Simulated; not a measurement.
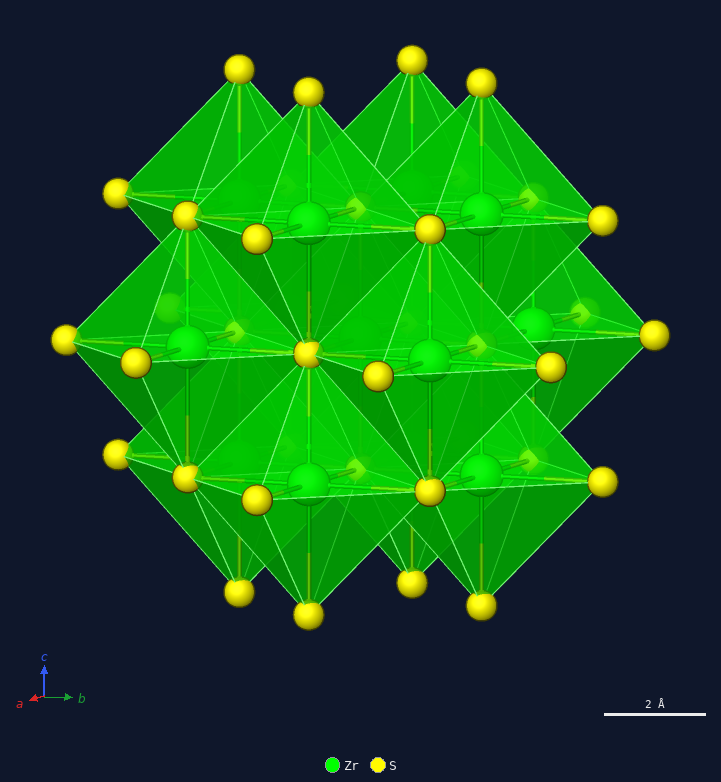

The structure as given in the input (polyhedral view of the cell 4 times as large as that of the calculation, set on its symmetry axes, seen slightly off an axis; polyhedra are completed across the faces of the cell). An atom can appear more than once, as a periodic image.

## ZrS: single-point calculation

- system: ZrS (Fm-3m, 2 atoms in the cell)
- method: DFT, PBE, plane waves, PAW, spin-orbit coupling

The structure was built on a prototype by a generator; it need not be a known phase. Some settings of this run were made unusual or wrong on purpose.

Input
```yaml
crystal:
  lattice:
    - [0.0, 2.614072776, 2.614072776]
    - [2.614072776, 0.0, 2.614072776]
    - [2.614072776, 2.614072776, 0.0]
  atoms:
    - { symbol: Zr, position: [0.5, 0.5, 0.5] }
    - { symbol: S, position: [0.0, 0.0, 0.0] }
basis:
  ecutwfc: 420
  ecutrho_ratio: 4
kpoints:
  mp_grid: { grid: [1, 1, 1] }
hamiltonian:
  xc: pbe
scf:
  occupations: { method: gaussian, width: 0.05 }
  max_iter: 60
output:
  forces: true
  stress: true
magnetization:
  noncollinear: true
  spin_orbit: true
```

Hardware: 4 threads of Arm Neoverse V2, 24 GiB of memory available, shared host.

Run as:
```bash
dft run input.yaml --threads 4 --pin off --max-ram 7168MiB --backend cpu --events-out ev --progress --plain --runs-dir out
```

Output
```
Engine: dft, aarch64-unknown-linux-gnu
Pseudopotentials: kind: paw_fr
Pseudopotential: Zr, paw_fr, valence charge 12, recommended cutoff 420 eV (normal), Zr.paw#standard-fr
Pseudopotential: S, paw_fr, valence charge 6, recommended cutoff 420 eV (normal), S.paw#standard-fr
Functional definition: PBE
  parameter kappa = 0.804
  parameter beta = 0.06672455060314922
  exchange = pbe_x(kappa = kappa, mu = beta*pi^2/3)
  correlation = pbe_c(beta = beta)
non-collinear run that drives no moment, with spin-orbit: no starting moment large enough to seed its density (crystal.atoms[].spin), no starting occupations that ask for one, no magnetisation constraint and no magnetic field, so the semilocal B_xc is pinned to zero
Crystal: 2 atoms, lattice volume = 35.726 Å³
Basis set: ecut = 420 eV, 725 PW (Γ), exchange–correlation on 50×50×50 points (8 copies of the dense FFT grid, shifted against one another)
Bands: 26, of which v1, the nominal top of the filled ones, is band 18 counted from 1 (17 counted from 0)
Symmetry: 48 space group operations + 48 with time reversal
Magnetic group: BNS 225.117 (UNI 1619), of the structure as read, at distance tolerance 3.3e-5 Å
k-points: 1
Projection manifold: j_resolved (fully-relativistic pseudo-atomic orbitals)
Non-local potential: Zr, projectors of the file, l = 0: 3, l = 1: 4, l = 2: 4, l = 3: 4
Non-local potential: S, projectors of the file, l = 0: 2, l = 1: 4, l = 2: 4
PAW form: soft (Blöchl's): semilocal exchange-correlation on the pseudo side does not see the compensation charge
PAW one-centre angular grid: Zr, 590 points (default); XC on 64 Gauss nodes
PAW one-centre angular grid: S, 110 points (default); XC on 64 Gauss nodes
Initial density: superposition of atomic densities (chi_scale 0.1, normalization cell, long waves kept (reshape's long-wave potential 0.00 eV rms))
Initial wavefunctions: pseudopotential atomic-orbital guess
Functional: x = pbe(κ = 0.804, μ = 0.2195149727645171), c = pbe(β = 0.06672455060314922)
SCF iter   1: F=—  HF=-5076.973129 eV  |F-HF|=—  |Δ(HF+E_count)|=         —  Δρ=8.14e-2  dr2=3.60e0  dr2_m=0.00e0 (ungated)  ethr=3.10e-3  |M|=0.00e0 ∫|m|=0.00e0 μB  |m|>n=0.0e0 m-floor=0.0e0 τ_xc=0.0e0  β_m=0.30  ⟨swp⟩=6.0  Hψ=65  notcnv=0
preconditioner: auto → none  [insulator: Δε(μ)=1.695 eV  Ē_g=5.120 eV  σ=0.050 eV  W_gap=0.52  n_scr=14 (ndim 8)  ℏωp=19.6 eV  f_vac=0.000  D(μ)=49.50/eV (n_scr^D=2420)  ε∞_Penn≈15.7]
SCF iter   2: F=—  HF=-5075.884126 eV  |F-HF|=—  |Δ(HF+E_count)|=    1.09e0  Δρ=4.55e-2  dr2=8.40e-1  dr2_m=0.00e0 (ungated)  ethr=3.10e-3  |M|=0.00e0 ∫|m|=0.00e0 μB  |m|>n=0.0e0 m-floor=0.0e0 τ_xc=0.0e0  β_m=0.43  ⟨swp⟩=3.0  Hψ=27  notcnv=0
SCF iter   3: F=—  HF=-5077.373200 eV  |F-HF|=—  |Δ(HF+E_count)|=    1.49e0  Δρ=2.33e-1  dr2=3.61e1  dr2_m=0.00e0 (ungated)  ethr=3.10e-3  |M|=0.00e0 ∫|m|=0.00e0 μB  |m|>n=0.0e0 m-floor=0.0e0 τ_xc=0.0e0  β_m=0.35  ⟨swp⟩=2.0  Hψ=22  notcnv=0  recentre
SCF iter   4: F=—  HF=-5078.011552 eV  |F-HF|=—  |Δ(HF+E_count)|=   6.38e-1  Δρ=2.37e-1  dr2=3.77e1  dr2_m=0.00e0 (ungated)  ethr=3.10e-3  |M|=0.00e0 ∫|m|=0.00e0 μB  |m|>n=0.0e0 m-floor=0.0e0 τ_xc=0.0e0  β_m=0.26  ⟨swp⟩=1.0  Hψ=13  notcnv=0
SCF iter   5: F=—  HF=-5076.239261 eV  |F-HF|=—  |Δ(HF+E_count)|=    1.77e0  Δρ=4.25e-2  dr2=1.20e0  dr2_m=0.00e0 (ungated)  ethr=3.10e-3  |M|=0.00e0 ∫|m|=0.00e0 μB  |m|>n=0.0e0 m-floor=0.0e0 τ_xc=0.0e0  β_m=0.28  ⟨swp⟩=4.0  Hψ=31  notcnv=0
SCF iter   6: F=—  HF=-5075.873408 eV  |F-HF|=—  |Δ(HF+E_count)|=   3.66e-1  Δρ=1.99e-2  dr2=2.76e-1  dr2_m=0.00e0 (ungated)  ethr=3.10e-3  |M|=0.00e0 ∫|m|=0.00e0 μB  |m|>n=0.0e0 m-floor=0.0e0 τ_xc=0.0e0  β_m=0.64  ⟨swp⟩=2.0  Hψ=22  notcnv=0
SCF iter   7: F=—  HF=-5075.838654 eV  |F-HF|=—  |Δ(HF+E_count)|=   3.48e-2  Δρ=1.66e-2  dr2=1.86e-1  dr2_m=0.00e0 (ungated)  ethr=1.53e-3  |M|=0.00e0 ∫|m|=0.00e0 μB  |m|>n=0.0e0 m-floor=0.0e0 τ_xc=0.0e0  β_m=0.82  ⟨swp⟩=1.0  Hψ=13  notcnv=0
SCF iter   8: F=—  HF=-5075.831035 eV  |F-HF|=—  |Δ(HF+E_count)|=   7.62e-3  Δρ=1.52e-2  dr2=1.56e-1  dr2_m=0.00e0 (ungated)  ethr=1.04e-3  |M|=0.00e0 ∫|m|=0.00e0 μB  |m|>n=0.0e0 m-floor=0.0e0 τ_xc=0.0e0  β_m=0.59  ⟨swp⟩=1.0  Hψ=13  notcnv=0
SCF iter   9: F=—  HF=-5075.826880 eV  |F-HF|=—  |Δ(HF+E_count)|=   4.15e-3  Δρ=1.31e-2  dr2=1.16e-1  dr2_m=0.00e0 (ungated)  ethr=8.67e-4  |M|=0.00e0 ∫|m|=0.00e0 μB  |m|>n=0.0e0 m-floor=0.0e0 τ_xc=0.0e0  β_m=0.31  ⟨swp⟩=1.0  Hψ=13  notcnv=0
SCF iter  10: F=—  HF=-5075.822634 eV  |F-HF|=—  |Δ(HF+E_count)|=   4.25e-3  Δρ=4.71e-3  dr2=1.51e-2  dr2_m=0.00e0 (ungated)  ethr=6.47e-4  |M|=0.00e0 ∫|m|=0.00e0 μB  |m|>n=0.0e0 m-floor=0.0e0 τ_xc=0.0e0  β_m=0.19  ⟨swp⟩=1.0  Hψ=13  notcnv=0
SCF iter  11: F=—  HF=-5075.822281 eV  |F-HF|=—  |Δ(HF+E_count)|=   3.52e-4  Δρ=7.19e-4  dr2=3.20e-4  dr2_m=0.00e0 (ungated)  ethr=8.36e-5  |M|=0.00e0 ∫|m|=0.00e0 μB  |m|>n=0.0e0 m-floor=0.0e0 τ_xc=0.0e0  β_m=0.33  ⟨swp⟩=1.0  Hψ=13  notcnv=0
SCF iter  12: F=—  HF=-5075.822298 eV  |F-HF|=—  |Δ(HF+E_count)|=   1.63e-5  Δρ=1.09e-3  dr2=8.10e-4  dr2_m=0.00e0 (ungated)  ethr=1.78e-6  |M|=0.00e0 ∫|m|=0.00e0 μB  |m|>n=0.0e0 m-floor=0.0e0 τ_xc=0.0e0  β_m=0.33  ⟨swp⟩=1.0  Hψ=13  notcnv=0
SCF iter  13: F=—  HF=-5075.822431 eV  |F-HF|=—  |Δ(HF+E_count)|=   1.34e-4  Δρ=3.48e-3  dr2=8.17e-3  dr2_m=0.00e0 (ungated)  ethr=1.78e-6  |M|=0.00e0 ∫|m|=0.00e0 μB  |m|>n=0.0e0 m-floor=0.0e0 τ_xc=0.0e0  β_m=0.23  ⟨swp⟩=1.0  Hψ=13  notcnv=0  recentre
SCF iter  14: F=—  HF=-5075.822297 eV  |F-HF|=—  |Δ(HF+E_count)|=   1.34e-4  Δρ=1.02e-3  dr2=6.97e-4  dr2_m=0.00e0 (ungated)  ethr=1.78e-6  |M|=0.00e0 ∫|m|=0.00e0 μB  |m|>n=0.0e0 m-floor=0.0e0 τ_xc=0.0e0  β_m=0.25  ⟨swp⟩=1.0  Hψ=13  notcnv=0
SCF iter  15: F=—  HF=-5075.822285 eV  |F-HF|=—  |Δ(HF+E_count)|=   1.25e-5  Δρ=6.30e-5  dr2=2.25e-6  dr2_m=0.00e0 (ungated)  ethr=1.78e-6  |M|=0.00e0 ∫|m|=0.00e0 μB  |m|>n=0.0e0 m-floor=0.0e0 τ_xc=0.0e0  β_m=0.28  ⟨swp⟩=1.0  Hψ=13  notcnv=0
SCF iter  16: F=—  HF=-5075.822288 eV  |F-HF|=—  |Δ(HF+E_count)|=   3.56e-6  Δρ=2.99e-5  dr2=4.11e-7  dr2_m=0.00e0 (ungated)  ethr=1.25e-8  |M|=0.00e0 ∫|m|=0.00e0 μB  |m|>n=0.0e0 m-floor=0.0e0 τ_xc=0.0e0  β_m=0.51  ⟨swp⟩=1.0  Hψ=13  notcnv=0
SCF iter  17: F=—  HF=-5075.822288 eV  |F-HF|=—  |Δ(HF+E_count)|=   9.58e-8  Δρ=1.78e-5  dr2=2.00e-7  dr2_m=0.00e0 (ungated)  ethr=2.28e-9  |M|=0.00e0 ∫|m|=0.00e0 μB  |m|>n=0.0e0 m-floor=0.0e0 τ_xc=0.0e0  β_m=0.39  ⟨swp⟩=1.0  Hψ=13  notcnv=0
SCF iter  18: F=-5075.822288 eV  HF=-5075.822288 eV  |F-HF|=5.00e-8  |Δ(HF+E_count)|=   3.13e-9  Δρ=1.02e-5  dr2=6.58e-8  dr2_m=0.00e0 (ungated)  ethr=5.56e-10  |M|=0.00e0 ∫|m|=0.00e0 μB  |m|>n=0.0e0 m-floor=0.0e0 τ_xc=0.0e0  ⟨swp⟩=3.0  Hψ=28  notcnv=0
SCF 1 converged in 18 iterations: F = -5075.822288 eV  dr2 = 6.58e-8
  greatest PAW one-centre occupation: 0.996 electrons in one spin orbital (limit 2), on the Zr atom at site 0 (counted from 0), in its partial waves of l = 0
```

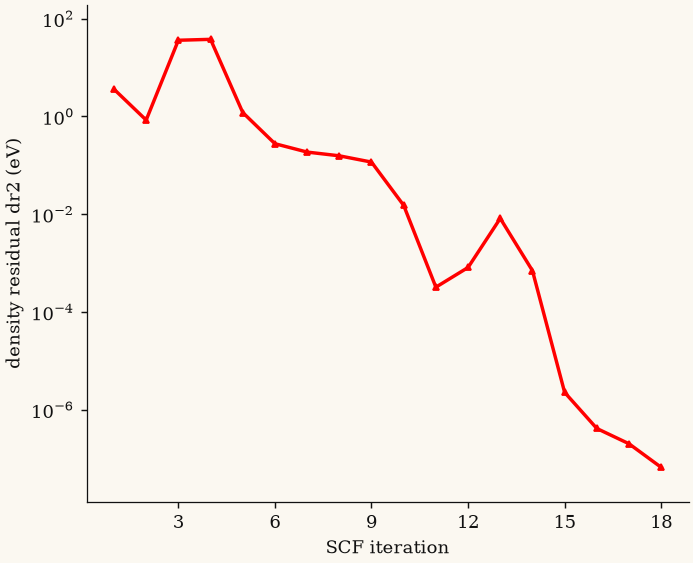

Convergence of the self-consistent field: density residual dr2 against the SCF iteration. The residual falls unevenly and jumps up by a factor of two or more 3 times on the way down.

```
SCF converged after 18 iterations
Magnetization: |M| = 0.0000 μB,  M = (+0.0000, +0.0000, +0.0000) μB
Absolute magnetization: 0.0000 μB (∫|m|)
  site 0: m = (+0.0000, +0.0000, +0.0000) μB, |m| = 0.0000 μB  (R = 1.08 Å)
  site 1: m = (+0.0000, +0.0000, +0.0000) μB, |m| = 0.0000 μB  (R = 1.08 Å)
Free energy (F): -5075.822288 eV
Harris-Foulkes:  -5075.822288 eV  (|F-HF|=5.00e-8)
Internal energy: -5075.743230 eV  (E = F + TS)
E sigma→0 (E₀):  -5075.782759 eV
Entropy (-TS):   -0.079058 eV (-39.529 meV/atom)
Fermi energy:    13.126243 eV
--- Per-component energies (eV) ---
  E_band       = -50.757370
  E_kinetic    = 471.211856
  E_local      = -702.251847  (includes V_loc(G=0)·N_el)
  E_nonlocal   = 104.914299
  E_hartree    = 223.398741
  E_xc         = -265.108654
  E_vxc        = -286.663310  (∫ρ·V_xc dr)
  E_paw        = -3555.297604  (= ΣΔE_a)
  E_vpaw       = -84.763600  (= ΣTr[D̂ρ^β])
  E_aug_tail   = 0.000026  (compensation charges beyond the density's cutoff)
  E_ewald      = -1352.610046
  E_smearing   = -0.079058  (= −TS)
  E_closure    = -0.000000  (closes the sum)
  Σ components = -5075.822288   (vs F -5075.822288, Δ=0.00e0)
--- Forces (eV/Å), atoms counted from 1 ---
  atom   1  Zr     0.00000000    -0.00000000    -0.00000000
  atom   2  S     -0.00000000     0.00000000     0.00000000
  max |Σ_I F_I| component: 9.24e-24 eV/Å
--- Stress (GPa, compression-positive) ---
       63.925404      -0.000000      -0.000000
       -0.000000      63.925404       0.000000
        0.000000      -0.000000      63.925404
  P = ⅓ Tr σ = 63.9254 GPa (639.254 kbar)
```

What the run reported

```json
{"quantity": "outcome", "value": "converged"}
{"quantity": "space group (tolerance 0.01 Å)", "value": "Fm-3m (225)"}
{"quantity": "electrons treated", "value": "18"}
{"quantity": "free energy", "value": "−5075.8223 eV"}
{"quantity": "Fermi energy", "value": "13.126 eV"}
{"quantity": "net moment of the cell", "value": "0.00 μB"}
{"quantity": "integrated absolute moment", "value": "0.00 μB"}
{"quantity": "pressure", "value": "63.93 GPa"}
{"quantity": "largest force (length of the vector)", "value": "under 0.001 eV/Å"}
{"quantity": "wall time", "value": "0.65 s (CPU time 1.6 s)"}
{"quantity": "peak memory", "value": "0.33 GiB"}
```

What went wrong

A setting was made wrong on purpose: one k-point for a small cell (`kpoints.mp_grid.grid`). One point cannot sample the zone of a small cell. The run converged all the same; its numbers are those of the faulty input and shouldn't be used.
